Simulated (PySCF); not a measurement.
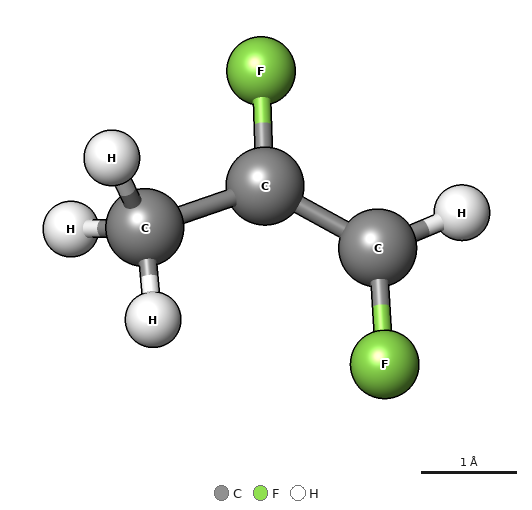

Starting structure of C3H4F2. Style: ball-and-stick. Shown at a tilt.

The start comes from GFN2-xTB. Its atoms were then displaced at random by about 0.01 Å.

Theory: PBE0-D3(BJ)/def2-SVP geometry optimisation, gas phase in PySCF 2.14.0, density-fitted response routines.

```xyz
9

C    -1.1319   -0.0709    0.0463
C     0.2488    0.4182    0.1348
F     0.3752    1.6855    0.5810
C     1.3940   -0.2381   -0.1664
F     1.3036   -1.5083   -0.6299
H    -1.6273    0.0034    1.0210
H    -1.1697   -1.0665   -0.3298
H    -1.6974    0.6099   -0.6338
H     2.3624    0.1497   -0.0568
```

**Where does the relaxation end?**

C4 moves most after the best rigid fit: 0.031 Å. By element the largest moves are C 0.031 Å, F 0.025 Å, H 0.021 Å. Near-neighbour distances that change, for instance: C4–H9 1.049 → 1.092 Å, C1–H7 1.065 → 1.097 Å, C4–F5 1.355 → 1.334 Å, C2–C4 1.354 → 1.333 Å. Among the angles between lasting bonds that change: C2–C4–F5 118.3° → 121.1°, C2–C1–H8 108.1° → 110.4°, H6–C1–H7 111.2° → 109.0°. The energy falls by 2.31 kcal/mol in 9 geometry steps.

The structure at the end:

```xyz
9

C    -1.1374   -0.0463    0.0386
C     0.2599    0.4307    0.1400
F     0.3996    1.6852    0.5851
C     1.3655   -0.2496   -0.1625
F     1.3004   -1.5035   -0.6120
H    -1.6274   -0.0167    1.0250
H    -1.1612   -1.0750   -0.3412
H    -1.7162    0.6013   -0.6391
H     2.3746    0.1566   -0.0676
```

Run time: the PBE0-D3(BJ)/def2-SVP geometry optimisation behind this (9 atoms in its input) needed 24 s of wall time on one thread of Arm Neoverse V1, with a peak memory of 0.38 GiB. The host was shared with other jobs.
